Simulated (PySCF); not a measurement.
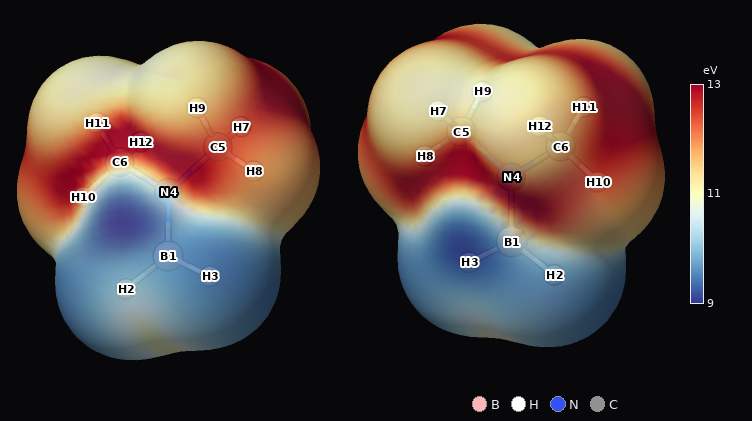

Figure 1: BH2(NMe2) (C2H8BN). Average local ionisation energy on the surface of electron density 0.001 a.u. (back view left, front view right).

PySCF calculation, B3LYP/cc-pVDZ, gas phase; geometry: GFN2-xTB. No frequency check shows the geometry to be a minimum.

Input script:

```python
import numpy as np
from pyscf import gto, scf, dft
from pyscf.scf import atom_ks, atom_hf
from scipy.linalg import block_diag

def solve(mol, dm0=None, hcore=None):
    mf = (dft.UKS if mol.spin else dft.RKS)(mol, xc='b3lyp')
    mf.grids.level = 3
    mf = mf.density_fit(auxbasis='def2-universal-jkfit')
    mf.conv_tol, mf.max_cycle = 1e-8, 80
    if hcore is not None:
        mf.get_hcore = lambda *args: hcore
    mf.kernel(dm0)
    if not mf.converged:
        mf = mf.newton().run(mf.mo_coeff, mf.mo_occ, max_cycle=30)
    assert mf.converged, 'SCF not converged'
    return mf

mol = gto.M(atom='''
B     -0.01083     1.53833    -0.00002
H     -1.03834     2.10169     0.00296
H      1.00597     2.12100     0.00292
N     -0.00072     0.16114    -0.00150
C      1.19877    -0.64393     0.00030
C     -1.18953    -0.66016     0.00171
H      1.23125    -1.28742     0.88588
H      2.07594    -0.00307    -0.00228
H      1.23022    -1.28794    -0.88585
H     -2.07517    -0.03117    -0.00797
H     -1.21359    -1.30435    -0.88440
H     -1.21256    -1.30383     0.88728
''', basis='cc-pvdz', charge=0, spin=0, verbose=4)
mf = solve(mol)
mf.analyze()
# spherically averaged free atoms, for the promolecule
atm = atom_ks.get_atm_nrks(mol, xc='b3lyp')
pro = block_diag(*[(atm[a[0]][2] * atm[a[0]][3]) @ atm[a[0]][2].T for a in mol._atom])
np.savez('result.npz', e=mf.e_tot, c=mf.mo_coeff, occ=mf.mo_occ, eps=mf.mo_energy, pro=pro, dip=mf.dip_moment(verbose=0), s2=mf.spin_square()[0])
```

Launched as:

```sh
OMP_NUM_THREADS=1 python input.py
```

The run took 10 s on 1 thread of Arm Neoverse V1 (shared host), peak memory 0.4 GiB.

Partitions, critical points and surface values were worked out afterwards from this run's density.

Q: Locate the minima of the map.

A: The lowest value is 9.1 eV, over B1, off the plane of its three bonds (1.9 Å), and at like points elsewhere. Further minima include 9.5 eV, 1.4 Å from H2, and at like points elsewhere; 10.7 eV, 1.5 Å from H11. For comparison, the highest occupied orbital lies at −7.1 eV.

Q: What volume does the surface enclose, and what is the dipole moment?

A: About 103 Å³; the dipole moment is 2.1 D.
